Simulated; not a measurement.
**Simulated STM of Cu(110)-(1x2)-H, longbridge site**

Aim: Tersoff-Hamann images and vacuum spectra of Cu(110)-(1x2)-H, longbridge site.

Program: an electronic-structure code. Level of theory: plane-wave DFT, PBE, built-in PAW, in the first sound run; inputs show where later runs differ. Results are calculated unless marked as measured.

## Step 1: The starting structure

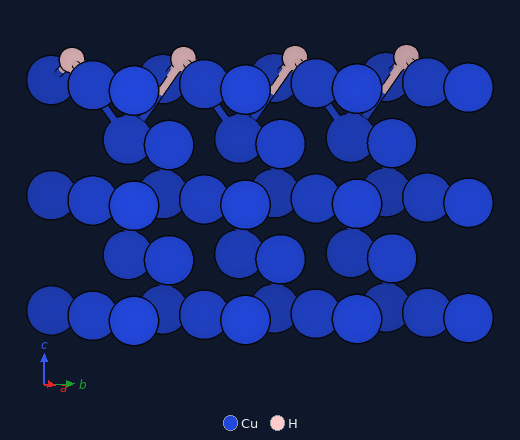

The cell as given, from the side, with the c axis up (copper blue, hydrogen pink). 1×3×1 cells are drawn. Bonds to atoms that aren't drawn are left out. Some periodic images of atoms are drawn too.

The cell holds 11 atoms: 10 Cu and 1 H. Its edges and angles: a = 7.220 Å, b = 2.553 Å, c = 22.605 Å, α = 90.0°, β = 90.0°, γ = 90.0°. Vacuum lies along c.

## Step 2: Relaxation

The structure is relaxed first, because levels and dipoles at a surface follow the positions of the outer atoms.

input.yaml

```yaml
crystal:
  lattice:
    - [7.22, 0.0, 0.0]
    - [0.0, 2.5526554801, 0.0]
    - [0.0, 0.0, 22.6053109602]
  atoms:
    - { symbol: Cu, position: [0.0, 0.0, 0.3760178312] }
    - { symbol: Cu, position: [0.5, 0.0, 0.3760178312] }
    - { symbol: Cu, position: [0.25, 0.5, 0.4324792416] }
    - { symbol: Cu, position: [0.75, 0.5, 0.4324792416] }
    - { symbol: Cu, position: [0.0, 0.0, 0.488940652] }
    - { symbol: Cu, position: [0.5, 0.0, 0.488940652] }
    - { symbol: Cu, position: [0.25, 0.5, 0.5454020625] }
    - { symbol: Cu, position: [0.75, 0.5, 0.5454020625] }
    - { symbol: Cu, position: [0.0, 0.0, 0.6018634729] }
    - { symbol: Cu, position: [0.5, 0.0, 0.6018634729] }
    - { symbol: H, position: [0.25, 0.0, 0.6239821688] }
kpoints:
  mp_grid: { grid: [4, 11, 1] }
hamiltonian:
  xc: pbe
scf:
  occupations: { method: fermi_dirac, width: 0.1 }
  convergence: { dr2_threshold: 1.0e-08 }
efield:
  axis: 3
  dipole_correction: true
  ramp_position: 0.97
  ramp_width: 0.06
relax:
  f_tol: 0.015
  max_steps: 90
  constraints: [{ sites: [0, 1, 2, 3] }]
output:
  write_potential: true
  write_density: true
  volumetric_format: npy
```

Launch:

```
> dft run input.yaml --threads 4 --pin off --max-ram 6144MiB --backend cpu --events-out ev --progress --plain --runs-dir out
```

Numbers of over 12 decimals in the logs are rounded to 6 here.

The program printed:

```text
Engine: dft, x86_64-unknown-linux-gnu
Pseudopotentials: kind: paw
Pseudopotential: Cu, paw, valence charge 19, recommended cutoff 420 eV (normal), Cu.paw
Pseudopotential: H, paw, valence charge 1, recommended cutoff 420 eV (normal), H.paw
Functional definition: PBE
  parameter kappa = 0.804
  parameter beta = 0.066725
  exchange = pbe_x(kappa = kappa, mu = beta*pi^2/3)
  correlation = pbe_c(beta = beta)
Crystal: 11 atoms, lattice volume = 416.620 Å³
Basis set: ecut = 420 eV, 8171 PW (Γ), exchange–correlation on 100×36×320 points (8 copies of the dense FFT grid, shifted against one another)
Bands: 115, of which v1, the nominal top of the filled ones, is band 96 counted from 1 (95 counted from 0)
Symmetry: 4 space group operations
Space group: Pmm2 (ITA 25), of the structure as read, at distance tolerance 7.5e-5 Å
k-points: 18 of 44
Non-local potential: Cu, projectors of the file, l = 0: 3, l = 1: 2, l = 2: 3, l = 3: 1
Non-local potential: H, projectors of the file, l = 0: 2, l = 1: 1
PAW form: soft (Blöchl's): semilocal exchange-correlation on the pseudo side does not see the compensation charge
PAW one-centre angular grid: Cu, 590 points (default); XC on 64 Gauss nodes
PAW one-centre angular grid: H, 110 points (default); XC on 64 Gauss nodes
Initial density: superposition of atomic densities (neutral atoms: chi_scale 0, normalization atom), corrected by the library's trained network
Initial wavefunctions: pseudopotential atomic-orbital guess
Functional: x = pbe(κ = 0.804, μ = 0.219515), c = pbe(β = 0.066725)
SCF iter   1: F=—  HF=-66263.802782 eV  |F-HF|=—  |Δ(HF+E_count)|=         —  Δρ=2.61e-3  dr2=7.62e-2  ethr=1.77e-3  p=-0.004 e·Å  D=-1.66e-3 V/Å  ΔV_dip=0.04 eV  dr2_dipole=6.99e-3  V_vac-E_F(+/−)=4.35/4.31 eV  ⟨swp⟩=7.5  Hψ=8680  notcnv=0  defer=92
efield: sawtooth ramp at fractional position 0.9700 (set: `efield.ramp_position`, or a place that a band, a saddle search or an elastic batch's reference lends), width 0.0600; the density the first Hamiltonian is built on has a dipole p = -0.004 e·Å; the dipole correction subtracts the counter field D = -1.66e-3 V/Å, which shifts the + side's vacuum level by +0.04 eV against the − side's; the planar-averaged density in the ramp window peaks in size at 1.2e-5 e/Å³
preconditioner: auto → LDOS  [metal: Δε(μ)=0.054 eV  Ē_g=7.696 eV  σ=0.100 eV  W_gap=0.13  n_scr=72 (ndim 8)  ℏωp=19.2 eV  f_vac=0.650  D(μ)=3.71/eV (n_scr^D=22)  β→1.0]
SCF iter   2: F=—  HF=-66263.825311 eV  |F-HF|=—  |Δ(HF+E_count)|=   2.25e-2  Δρ=4.48e-3  dr2=5.91e-2  ethr=3.99e-5  p=-0.015 e·Å  D=-6.43e-3 V/Å  ΔV_dip=0.15 eV  dr2_dipole=2.64e-4  V_vac-E_F(+/−)=4.43/4.29 eV  ⟨swp⟩=2.8  Hψ=4289  notcnv=0  defer=148
SCF iter   3: F=—  HF=-66263.814256 eV  |F-HF|=—  |Δ(HF+E_count)|=   1.11e-2  Δρ=8.32e-4  dr2=4.11e-3  ethr=3.09e-5  p=-0.013 e·Å  D=-5.65e-3 V/Å  ΔV_dip=0.13 eV  dr2_dipole=4.01e-6  V_vac-E_F(+/−)=4.42/4.29 eV  ⟨swp⟩=2.0  Hψ=2759  notcnv=0  defer=148
SCF iter   4: F=—  HF=-66263.814330 eV  |F-HF|=—  |Δ(HF+E_count)|=   7.42e-5  Δρ=5.80e-4  dr2=1.21e-3  ethr=2.15e-6  p=-0.010 e·Å  D=-4.51e-3 V/Å  ΔV_dip=0.10 eV  dr2_dipole=3.81e-5  V_vac-E_F(+/−)=4.38/4.28 eV  ⟨swp⟩=2.0  Hψ=2990  notcnv=0  defer=148
SCF iter   5: F=—  HF=-66263.814387 eV  |F-HF|=—  |Δ(HF+E_count)|=   5.71e-5  Δρ=4.23e-4  dr2=4.54e-4  ethr=6.31e-7  p=-0.011 e·Å  D=-4.75e-3 V/Å  ΔV_dip=0.11 eV  dr2_dipole=2.50e-7  V_vac-E_F(+/−)=4.39/4.28 eV  ⟨swp⟩=2.0  Hψ=2889  notcnv=0  defer=148
SCF iter   6: F=—  HF=-66263.814342 eV  |F-HF|=—  |Δ(HF+E_count)|=   4.48e-5  Δρ=4.01e-5  dr2=9.35e-6  ethr=2.38e-7  p=-0.011 e·Å  D=-4.73e-3 V/Å  ΔV_dip=0.11 eV  dr2_dipole=9.25e-7  V_vac-E_F(+/−)=4.38/4.28 eV  ⟨swp⟩=2.0  Hψ=2838  notcnv=0  defer=148
SCF iter   7: F=—  HF=-66263.814210 eV  |F-HF|=—  |Δ(HF+E_count)|=   1.32e-4  Δρ=4.89e-5  dr2=7.55e-6  ethr=4.89e-9  p=-0.011 e·Å  D=-4.70e-3 V/Å  ΔV_dip=0.11 eV  dr2_dipole=1.81e-7  V_vac-E_F(+/−)=4.39/4.28 eV  ⟨swp⟩=3.0  Hψ=4081  notcnv=0  defer=148
SCF iter   8: F=—  HF=-66263.814216 eV  |F-HF|=—  |Δ(HF+E_count)|=   5.27e-6  Δρ=1.60e-5  dr2=8.48e-7  ethr=3.95e-9  p=-0.011 e·Å  D=-4.69e-3 V/Å  ΔV_dip=0.11 eV  dr2_dipole=2.75e-8  V_vac-E_F(+/−)=4.39/4.28 eV  ⟨swp⟩=2.0  Hψ=2827  notcnv=0  defer=148
SCF iter   9: F=—  HF=-66263.814219 eV  |F-HF|=—  |Δ(HF+E_count)|=   3.17e-6  Δρ=4.97e-6  dr2=1.01e-7  ethr=4.44e-10  p=-0.011 e·Å  D=-4.68e-3 V/Å  ΔV_dip=0.11 eV  dr2_dipole=8.97e-9  V_vac-E_F(+/−)=4.39/4.28 eV  ⟨swp⟩=2.0  Hψ=2954  notcnv=0  defer=148
SCF iter  10: F=—  HF=-66263.814219 eV  |F-HF|=—  |Δ(HF+E_count)|=   2.94e-7  Δρ=4.17e-6  dr2=5.21e-8  ethr=5.27e-11  p=-0.011 e·Å  D=-4.68e-3 V/Å  ΔV_dip=0.11 eV  dr2_dipole=2.93e-10  V_vac-E_F(+/−)=4.39/4.28 eV  ⟨swp⟩=2.1  Hψ=2980  notcnv=0  defer=148
SCF iter  11: F=—  HF=-66263.814219 eV  |F-HF|=—  |Δ(HF+E_count)|=   6.86e-8  Δρ=1.89e-6  dr2=1.23e-8  ethr=2.73e-11  p=-0.011 e·Å  D=-4.68e-3 V/Å  ΔV_dip=0.11 eV  dr2_dipole=3.94e-11  V_vac-E_F(+/−)=4.39/4.28 eV  ⟨swp⟩=2.0  Hψ=2868  notcnv=0  defer=148
SCF iter  12: F=-66263.814219 eV  HF=-66263.814219 eV  |F-HF|=3.20e-8  |Δ(HF+E_count)|=   1.57e-8  Δρ=7.36e-7  dr2=1.76e-9  ethr=5.24e-12  p=-0.011 e·Å  D=-4.68e-3 V/Å  ΔV_dip=0.11 eV  dr2_dipole=7.80e-13  V_vac-E_F(+/−)=4.39/4.28 eV  ⟨swp⟩=9.1  Hψ=12906  notcnv=0
SCF 1 converged in 12 iterations: F = -66263.814219 eV  dr2 = 1.76e-9
  greatest PAW one-centre occupation: 1.000 electrons in one spin orbital (limit 2), on the Cu atom at site 0 (counted from 0), in its partial waves of l = 0
relax step   1: F+E_penalty+E_count = -66263.81421928 eV  Δ(F+E_penalty+E_count) = +0.000e0 eV  max|allowed force component| = 6.589e-1 eV/Å  Δτ_max = 0.0000 Å  (12 SCF iters, accepted)
Initial density: handed on by an earlier stage of this run
Initial wavefunctions: those handed on with the density
iter 1 solved again at ethr=3.45e-5 eV; its pass at ethr=3.10e-3 eV (dr2=6.59e-2 eV) is discarded
SCF iter   1: F=—  HF=-66263.950911 eV  |F-HF|=—  |Δ(HF+E_count)|=         —  Δρ=3.10e-3  dr2=4.64e-2  ethr=3.45e-5  p=-0.011 e·Å  D=-4.68e-3 V/Å  ΔV_dip=0.11 eV  dr2_dipole=6.67e-3  V_vac-E_F(+/−)=4.38/4.27 eV  ⟨swp⟩=2.1  Hψ=7494  notcnv=0  defer=143
[...]
SCF iter  12: F=-66264.020488 eV  HF=-66264.020488 eV  |F-HF|=3.03e-8  |Δ(HF+E_count)|=   1.90e-7  Δρ=6.56e-7  dr2=1.41e-9  ethr=5.24e-12  p=0.007 e·Å  D=3.13e-3 V/Å  ΔV_dip=-0.07 eV  dr2_dipole=4.94e-11  V_vac-E_F(+/−)=4.20/4.27 eV  ⟨swp⟩=8.9  Hψ=13579  notcnv=0
SCF 3 converged in 12 iterations: F = -66264.020488 eV  dr2 = 1.41e-9
  greatest PAW one-centre occupation: 1.000 electrons in one spin orbital (limit 2), on the Cu atom at site 1 (counted from 0), in its partial waves of l = 0
relax step   3: F+E_penalty+E_count = -66264.02048793 eV  Δ(F+E_penalty+E_count) = -7.908e-2 eV  max|allowed force component| = 1.372e-1 eV/Å  Δτ_max = 0.1946 Å  (12 SCF iters, accepted)
[...]
relax step   4: F+E_penalty+E_count = -66264.02774621 eV  Δ(F+E_penalty+E_count) = -7.258e-3 eV  max|allowed force component| = 6.418e-2 eV/Å  Δτ_max = 0.0409 Å  (10 SCF iters, accepted)
[...]
relax step   5: F+E_penalty+E_count = -66264.03124354 eV  Δ(F+E_penalty+E_count) = -3.497e-3 eV  max|allowed force component| = 2.710e-2 eV/Å  Δτ_max = 0.0493 Å  (10 SCF iters, accepted)
SCF iter   1: F=—  HF=-66264.031909 eV  |F-HF|=—  |Δ(HF+E_count)|=         —  Δρ=4.52e-4  dr2=5.18e-4  ethr=4.80e-6  p=0.007 e·Å  D=3.07e-3 V/Å  ΔV_dip=-0.07 eV  dr2_dipole=8.14e-6  V_vac-E_F(+/−)=4.20/4.26 eV  ⟨swp⟩=3.0  Hψ=4015  notcnv=0  defer=150
efield: sawtooth ramp at fractional position 0.9700 (set: `efield.ramp_position`, or a place that a band, a saddle search or an elastic batch's reference lends), width 0.0600; the density the first Hamiltonian is built on has a dipole p = 0.007 e·Å; the dipole correction subtracts the counter field D = 3.07e-3 V/Å, which shifts the + side's vacuum level by -0.07 eV against the − side's; the planar-averaged density in the ramp window peaks in size at 6.6e-6 e/Å³
preconditioner: auto → LDOS  [metal: Δε(μ)=0.014 eV  Ē_g=7.811 eV  σ=0.100 eV  W_gap=0.03  n_scr=72 (ndim 8)  ℏωp=19.2 eV  f_vac=0.654  D(μ)=3.90/eV (n_scr^D=22)  β→1.0]
SCF iter   2: F=—  HF=-66264.031776 eV  |F-HF|=—  |Δ(HF+E_count)|=   1.33e-4  Δρ=2.45e-4  dr2=2.13e-4  ethr=2.71e-7  p=0.007 e·Å  D=3.09e-3 V/Å  ΔV_dip=-0.07 eV  dr2_dipole=8.41e-6  V_vac-E_F(+/−)=4.19/4.26 eV  ⟨swp⟩=2.9  Hψ=4020  notcnv=0  defer=150
SCF iter   3: F=—  HF=-66264.031804 eV  |F-HF|=—  |Δ(HF+E_count)|=   2.78e-5  Δρ=3.43e-4  dr2=2.87e-4  ethr=1.12e-7  p=0.007 e·Å  D=3.23e-3 V/Å  ΔV_dip=-0.07 eV  dr2_dipole=1.68e-6  V_vac-E_F(+/−)=4.19/4.26 eV  ⟨swp⟩=2.3  Hψ=3662  notcnv=0  defer=150
SCF iter   4: F=—  HF=-66264.031748 eV  |F-HF|=—  |Δ(HF+E_count)|=   5.59e-5  Δρ=1.15e-4  dr2=3.40e-5  ethr=1.12e-7  p=0.007 e·Å  D=3.16e-3 V/Å  ΔV_dip=-0.07 eV  dr2_dipole=6.35e-8  V_vac-E_F(+/−)=4.19/4.26 eV  ⟨swp⟩=2.0  Hψ=2795  notcnv=0  defer=150
SCF iter   5: F=—  HF=-66264.031745 eV  |F-HF|=—  |Δ(HF+E_count)|=   2.38e-6  Δρ=6.07e-5  dr2=8.72e-6  ethr=1.78e-8  p=0.007 e·Å  D=3.14e-3 V/Å  ΔV_dip=-0.07 eV  dr2_dipole=1.01e-9  V_vac-E_F(+/−)=4.19/4.26 eV  ⟨swp⟩=2.0  Hψ=3651  notcnv=0  defer=150
SCF iter   6: F=—  HF=-66264.031597 eV  |F-HF|=—  |Δ(HF+E_count)|=   1.48e-4  Δρ=1.22e-5  dr2=4.32e-7  ethr=4.56e-9  p=0.007 e·Å  D=3.13e-3 V/Å  ΔV_dip=-0.07 eV  dr2_dipole=6.15e-9  V_vac-E_F(+/−)=4.19/4.26 eV  ⟨swp⟩=2.0  Hψ=2859  notcnv=0  defer=150
SCF iter   7: F=—  HF=-66264.031597 eV  |F-HF|=—  |Δ(HF+E_count)|=   6.28e-7  Δρ=4.64e-6  dr2=4.99e-8  ethr=2.26e-10  p=0.007 e·Å  D=3.11e-3 V/Å  ΔV_dip=-0.07 eV  dr2_dipole=2.61e-12  V_vac-E_F(+/−)=4.19/4.26 eV  ⟨swp⟩=2.6  Hψ=3547  notcnv=0  defer=150
SCF iter   8: F=—  HF=-66264.031598 eV  |F-HF|=—  |Δ(HF+E_count)|=   2.20e-7  Δρ=2.84e-6  dr2=2.15e-8  ethr=2.61e-11  p=0.007 e·Å  D=3.11e-3 V/Å  ΔV_dip=-0.07 eV  dr2_dipole=1.43e-10  V_vac-E_F(+/−)=4.19/4.26 eV  ⟨swp⟩=2.0  Hψ=3271  notcnv=0  defer=150
SCF iter   9: F=-66264.031598 eV  HF=-66264.031598 eV  |F-HF|=1.06e-8  |Δ(HF+E_count)|=   7.20e-8  Δρ=6.13e-7  dr2=1.54e-9  ethr=5.24e-12  p=0.007 e·Å  D=3.11e-3 V/Å  ΔV_dip=-0.07 eV  dr2_dipole=6.50e-11  V_vac-E_F(+/−)=4.19/4.26 eV  ⟨swp⟩=9.1  Hψ=13583  notcnv=0
SCF 6 converged in 9 iterations: F = -66264.031598 eV  dr2 = 1.54e-9
relax step   6: F+E_penalty+E_count = -66264.03159763 eV  Δ(F+E_penalty+E_count) = -3.541e-4 eV  max|allowed force component| = 4.158e-3 eV/Å  Δτ_max = 0.0141 Å  (9 SCF iters, accepted)
NSCF: frozen V_eff on 18 k-points
the band table was solved once a step of the walk had ended and its energy, with any forces and stress, was formed, with the checks that follow a solve (11113 applications of the Hamiltonian). They found nothing against the state; the energy, forces and stress were not computed again (output.eigenvalues in the input reference)
SCF converged after 9 iterations
Free energy (F): -66264.031598 eV
Harris-Foulkes:  -66264.031598 eV  (|F-HF|=1.06e-8)
Internal energy: -66263.911207 eV  (E = F + TS)
E sigma→0 (E₀):  -66263.971402 eV
Entropy (-TS):   -0.120391 eV (-10.945 meV/atom)
Fermi energy:    1.813888 eV
Dipole field:    D = 0.003102 V/Å  (p = 0.007142 e·Å, saw-weighted, corrected)
Work function:   Φ+ = 4.1944 eV   Φ− = 4.2646 eV
Levels:          The Fermi level and band energies are counted from a zero that moves with the ramp; work functions are not
--- Per-component energies (eV) ---
  E_band       = -6406.572632
  E_kinetic    = 3009.146455
  E_local      = -391567.002960  (includes V_loc(G=0)·N_el)
  E_nonlocal   = 3920.655711
  E_hartree    = 191970.863038
  E_xc         = -896.570305
  E_vxc        = -1156.309535  (∫ρ·V_xc dr)
  E_paw        = -16648.602234  (= ΣΔE_a)
  E_vpaw       = -4554.922738  (= ΣTr[D̂ρ^β])
  E_aug_tail   = 0.001707  (compensation charges beyond the density's cutoff)
  E_efield     = 0.000011  (sawtooth field / dipole correction)
  E_vefield    = 0.140090  (∫n·V_field dr)
  E_ewald      = 143947.597370
  E_smearing   = -0.120391  (= −TS)
  E_closure    = -0.000000  (closes the sum)
  Σ components = -66264.031598   (vs F -66264.031598, Δ=0.00e0)
--- Forces (eV/Å), atoms counted from 1 ---
  atom   1  Cu    -0.01325669     0.00000000     0.33357230
  atom   2  Cu     0.01325669     0.00000000     0.33357230
  atom   3  Cu    -0.00000000     0.00000000    -0.25734388
  atom   4  Cu    -0.00000000     0.00000000    -0.41022565
  atom   5  Cu     0.00356313     0.00000000    -0.00221752
  atom   6  Cu    -0.00356313     0.00000000    -0.00221752
  atom   7  Cu     0.00000000     0.00000000     0.00240436
  atom   8  Cu     0.00000000     0.00000000     0.00415837
  atom   9  Cu     0.00082785     0.00000000    -0.00106463
  atom  10  Cu    -0.00082785     0.00000000    -0.00106463
  atom  11  H      0.00000000     0.00000000     0.00042012
  max |Σ_I F_I| component: 6.38e-6 eV/Å
--- Band table (eV; the first three rows and the last of 18) ---
  k-point 0: bands = [... 92 lower, 0.3268, 0.3495, 0.3918, 0.4474, 0.5654, 1.1950, 2.1855, 2.6618, ... 15 higher]
  k-point 1: bands = [... 92 lower, 0.3038, 0.3826, 0.5054, 0.6329, 0.7639, 1.7389, 2.3867, 2.8277, ... 15 higher]
  k-point 2: bands = [... 92 lower, 0.4057, 0.4193, 0.7678, 1.0910, 1.2685, 2.6828, 2.9840, 3.2801, ... 15 higher]
  k-point 17: bands = [... 92 lower, 1.7111, 2.4443, 2.5488, 2.7720, 3.7757, 4.2841, 4.3459, 4.5203, ... 15 higher]
--- Relaxed structure (6 steps of the walk, 6 accepted, 0 SCFs on fresh bases) ---
  F+E_penalty+E_count = -66264.03159763 eV   max|allowed force component| = 4.158e-3 eV/Å
  atoms:
    - { symbol: Cu, position: [0.0, 0.0, 0.3760178312] }
    - { symbol: Cu, position: [0.5, 0.0, 0.3760178312] }
    - { symbol: Cu, position: [0.25, 0.5, 0.432479] }
    - { symbol: Cu, position: [0.750000, 0.5, 0.432479] }
    - { symbol: Cu, position: [0.0021968, 0.0, 0.488119] }
    - { symbol: Cu, position: [0.497803, 0.0, 0.488119] }
    - { symbol: Cu, position: [0.25, 0.5, 0.551217] }
    - { symbol: Cu, position: [0.750000, 0.5, 0.545445] }
    - { symbol: Cu, position: [-0.011650, 0.0, 0.599687] }
    - { symbol: Cu, position: [0.511650, 0.0, 0.599687] }
    - { symbol: H, position: [0.25, 0.0, 0.606394] }
```

Wall time 44 s (4 threads of AMD EPYC 9B45 (Zen 5), shared host); peak memory 1.5 GiB; 2.8 min of CPU time.

Relaxation path:

```
step  energy less that of the first step (eV)  largest force component (eV/Å)
   1                                   0.0000                          0.6589
   2                                  -0.1272                          0.5134
   3                                  -0.2063                          0.1372
   4                                  -0.2135                          0.0642
   5                                  -0.2170                          0.0271
   6                                  -0.2174                          0.0042
```

Forces are held to the 4 operations that the run works with; a distortion that breaks them can't arise in this run.

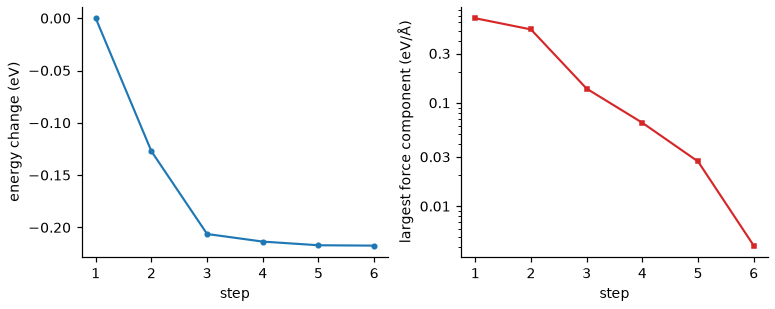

Energy and largest force along the relaxation.

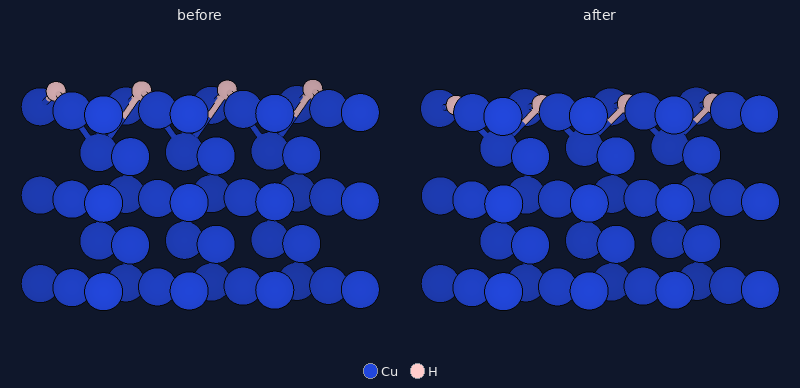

Before and after, at one scale. Bonds to atoms that aren't drawn are left out.

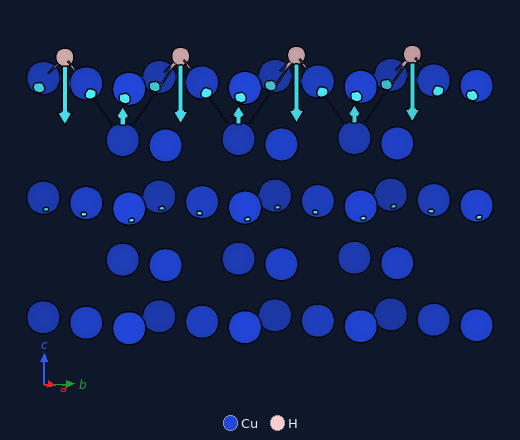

Displacements in the relaxation, exaggerated; the longest in the cell stands for 0.40 Å. Bonds to atoms that aren't drawn are left out. 1×3×1 cells are drawn. Some periodic images of atoms are drawn too.

The atoms that moved most (Å):

```
atom      dx     dy      dz  length
 H11   0.000  0.000  -0.398   0.398
 Cu7   0.000  0.000   0.131   0.131
Cu10   0.084  0.000  -0.049   0.097
 Cu9  -0.084  0.000  -0.049   0.097
 Cu5   0.016  0.000  -0.019   0.024
 Cu6  -0.016  0.000  -0.019   0.024
```

The relaxed structure:

```cif
data_structure
_symmetry_space_group_name_H-M 'P 1'
_symmetry_Int_Tables_number 1
_cell_length_a 7.2200
_cell_length_b 2.5527
_cell_length_c 22.6053
_cell_angle_alpha 90.000
_cell_angle_beta 90.000
_cell_angle_gamma 90.000
_cell_volume 416.62
loop_
_atom_site_label
_atom_site_type_symbol
_atom_site_fract_x
_atom_site_fract_y
_atom_site_fract_z
_atom_site_occupancy
Cu1 Cu 0.00000 0.00000 0.37602 1
Cu2 Cu 0.50000 0.00000 0.37602 1
Cu3 Cu 0.25000 0.50000 0.43248 1
Cu4 Cu 0.75000 0.50000 0.43248 1
Cu5 Cu 0.00220 0.00000 0.48812 1
Cu6 Cu 0.49780 0.00000 0.48812 1
Cu7 Cu 0.25000 0.50000 0.55122 1
Cu8 Cu 0.75000 0.50000 0.54545 1
Cu9 Cu 0.98835 0.00000 0.59969 1
Cu10 Cu 0.51165 0.00000 0.59969 1
H11 H 0.25000 0.00000 0.60639 1
```

Numbers from this step:

- energy at zero smearing: -66263.9714 eV
- work function, upper face: 4.194 eV
- work function, lower face: 4.265 eV
- dipole along the normal: 0.007142 e·Å
- step between the vacuum levels: -0.07011 eV

The relaxation took 6 steps and lowered the energy by 0.22 eV; the largest force on the free atoms ends at 0.0042 eV/Å.

The work function of the upper face is 4.19 eV.

[end of part 1 of 3]

[Logs are printed without paths, hosts, clocks, repeated set-up lines and the standing remarks that a program may print on its own settings, such as how far it seeks lower states.]

[Hosts, paths, dates, database ids (printed as entryN), source tags and the programs' standing remarks are cut or masked in the printed files.]
